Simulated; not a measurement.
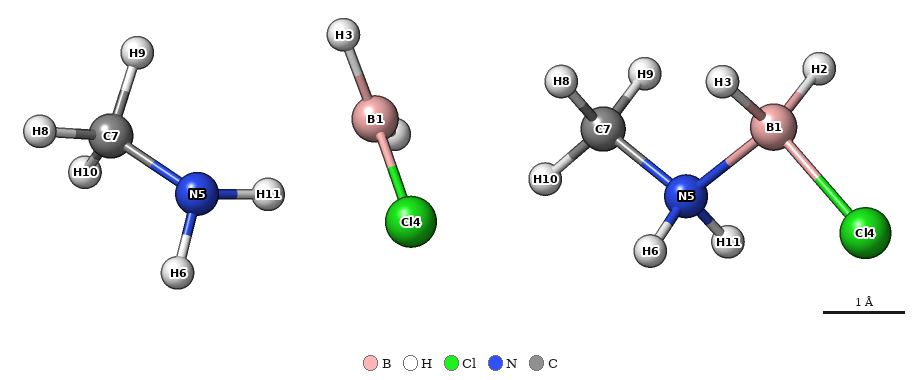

Two geometries of CH₇BClN, drawn at one scale. One is the start of a relaxation, the other its converged end. A ball-and-stick model, seen at a tilt.

Level of theory: RKS PBE/6-31G*. Set-up: no spin polarisation; force threshold 0.03 eV/Å; at most 50 steps.

> Which geometry has the lower energy?

The right one is the relaxed one. The run prepares an end point of a later path (reaction) calculation, from a guessed geometry. H3 moves most after the best rigid fit: 1.16 Å. Largest moves by element: H 1.16 Å, B 0.84 Å, Cl 0.81 Å, C 0.42 Å, N 0.37 Å. Near-neighbour distances that change, for instance: B1–N5 2.732 → 1.636 Å, B1–Cl4 1.770 → 1.876 Å, N5–C7 1.463 → 1.489 Å, B1–H2 1.198 → 1.214 Å. New bonds form, among them: B1–N5 (2.73 → 1.64 Å). Bond angles that change, for instance: H2–B1–H3 124.0° → 115.6°, H3–B1–Cl4 118.2° → 112.2°, H2–B1–Cl4 117.3° → 112.2°. Over 12 geometry steps the energy falls by 32.1 kcal/mol. Largest force component: 0.99 eV/Å at the start, 0.012 eV/Å at the end.

Time and hardware: the PBE/6-31G* relaxation behind this (11 atoms in its input) took 37 s (wall time) on one thread of Arm Neoverse V2, with a peak memory of 0.14 GiB. The host was shared with other jobs. The program was a development build.
